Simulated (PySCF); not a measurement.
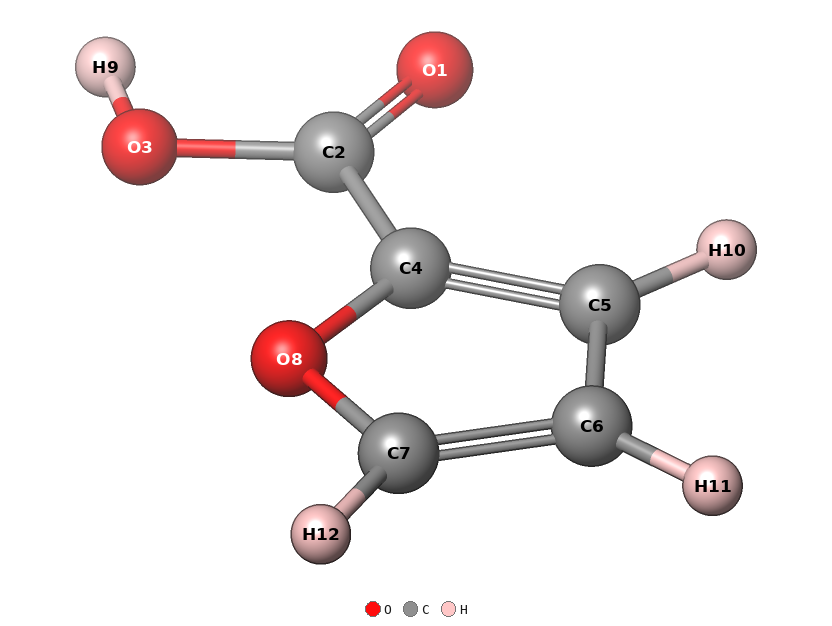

Distant atoms are faded towards the background colour. The geometry was computed by an optimisation with PBE0-D3(BJ)/def2-SVP. No frequency run is at hand to confirm it as a minimum.

**How is the 5-membered ring C4–C5–C6–C7–O8 puckered?**

It is planar. The Cremer–Pople amplitude Q is 0.00 Å.

**Give the torsion angles round the ring, beginning with the bond from its second to its third atom.**

0°, 0°, 0°, 0°, 0°.

The PBE0-D3(BJ)/def2-SVP geometry optimisation behind this (12 atoms in its input) needed 56 s of wall time on one thread (processor not recorded).
